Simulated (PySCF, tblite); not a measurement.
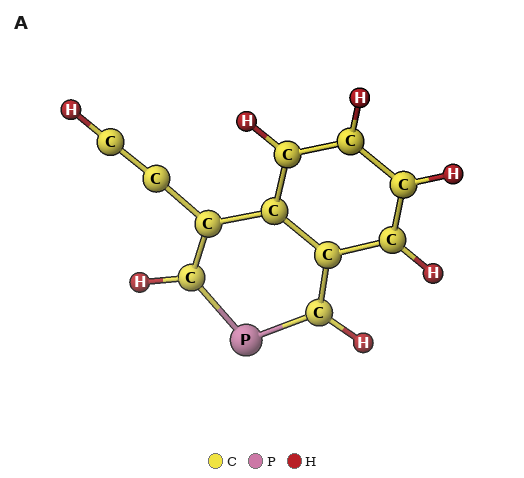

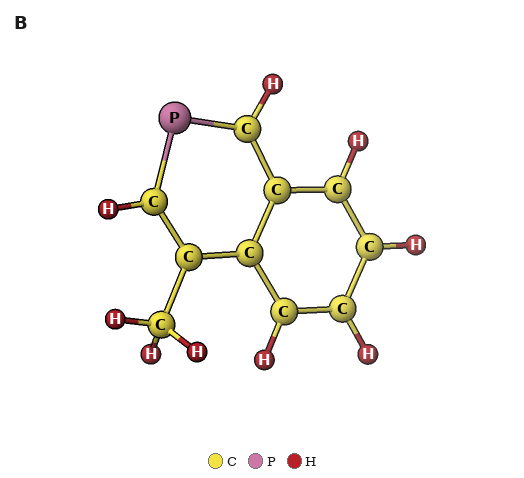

Two related species, optimised with GFN2-xTB; properties computed with PySCF 2.14.0. Both: charge 0, singlet.

Question. What are A and B?

Answer. A is C11H7P (C#Cc1cpcc2ccccc12), B is C10H9P (Cc1cpcc2ccccc12).

Compare them. With PBE0/pcSseg-1: dipole moment (D), HOMO–LUMO gap (eV), HOMO energy (Kohn–Sham orbital) (eV), shielding of P (ppm), Hirshfeld charge of P (e), IAO charge of P (e). With GFN2-xTB: mean P–C length (Å).

| quantity | A | B |
| --- | --- | --- |
| dipole moment (D) | 1.97 | 2.22 |
| HOMO–LUMO gap (eV) | 4.38 | 4.63 |
| HOMO energy (Kohn–Sham orbital) (eV) | −6.55 | −6.45 |
| shielding of P (ppm) | 108.8 | 103.6 |
| Hirshfeld charge of P (e) | 0.09 | 0.08 |
| IAO charge of P (e) | 0.38 | 0.37 |
| mean P–C length (Å) | 1.731 | 1.730 |

Each is one conformer, and GFN2-xTB frequency runs at these geometries show minima.

The geometry is semi-empirical. Around P such bond lengths and angles can be off by a tenth of an ångström or more and by several degrees, and values that hang on the shape move with them.

Wall times with 19 to 20 atoms in the input: PBE0/pcSseg-1 NMR shielding in PySCF (2 runs), 49 to 62 s each. They ran on one thread of Arm Neoverse V1 or Arm Neoverse V2. The hosts were shared with other jobs.
